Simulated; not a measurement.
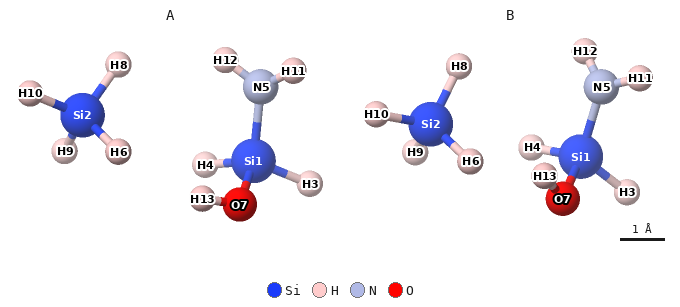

Two geometries of Si$_{2}$NH$_{9}$O, drawn at one scale. One is the start of a relaxation, the other its converged end. The picture is a ball-and-stick view, seen at a tilt.

The calculation used an electronic-structure code, UKS B3LYP-D4/6-31G*. Set-up: collinear spin; force threshold 0.03 eV/Å; at most 50 steps.

**Which one is relaxed?**

Structure A is the relaxed one. The run was meant to prepare an end point of a later path (reaction) calculation, from a guessed geometry; whether the relaxed structure still is that end point isn't judged here. The energy falls by 5.40 kcal/mol in 18 accepted moves (21 points after the start). The largest force component goes from 1.3 to 0.011 eV/Å. The line search rejected the trial steps at points 3, 13, 15 of the run, counted from 0. The atom that moves furthest after the best rigid fit is H13 (0.62 Å). Largest moves by element: H 0.62 Å, O 0.42 Å, Si 0.31 Å, N 0.19 Å. Some distances before and after: Si1–O7 1.723 → 1.669 Å, Si2–H6 1.445 → 1.488 Å, Si1–H3 1.485 → 1.479 Å, Si2–H10 1.489 → 1.485 Å. Among the angles between lasting bonds that change: H3–Si1–N5 115.7° → 108.9°, N5–Si1–O7 111.2° → 117.8°, H3–Si1–H4 109.4° → 112.8°. Among other motions, groups turn about Si1–O7 by about 30°. The run took 2.3 min on 2 threads of Arm Neoverse N1 (shared host), peak memory 0.26 GiB.
